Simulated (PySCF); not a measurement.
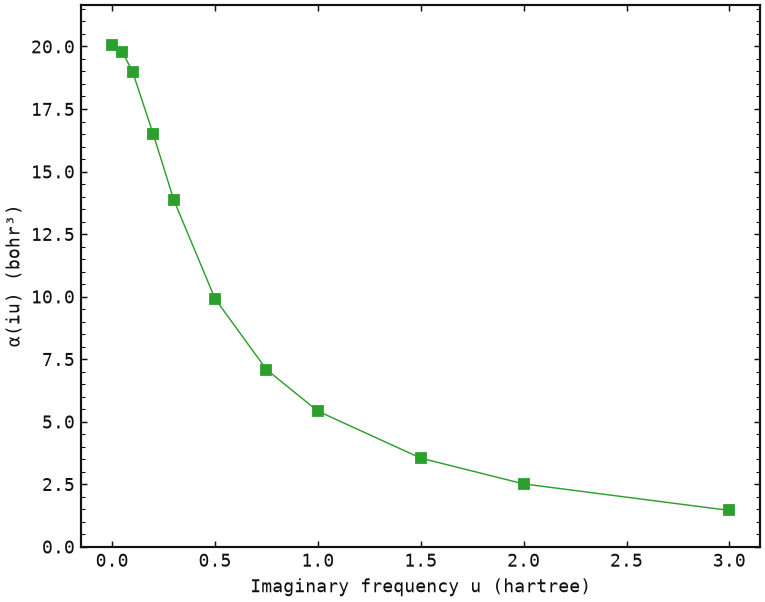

Dipole polarisability at imaginary frequency of Tl⁺ ([Xe] 4f¹⁴ 5d¹⁰ 6s²). Coupled response at the revPBE level; PySCF, def2-TZVPPD with a 60-electron core potential, unrestricted single determinants, no spin-orbit coupling.

Question: What follows from the curve?

Answer: The static dipole polarisability is 20.1 bohr³; α(iu) falls to half of it near u = 0.49 hartree. The Casimir–Polder integral gives C₆ = 162 hartree bohr⁶ for two such species.
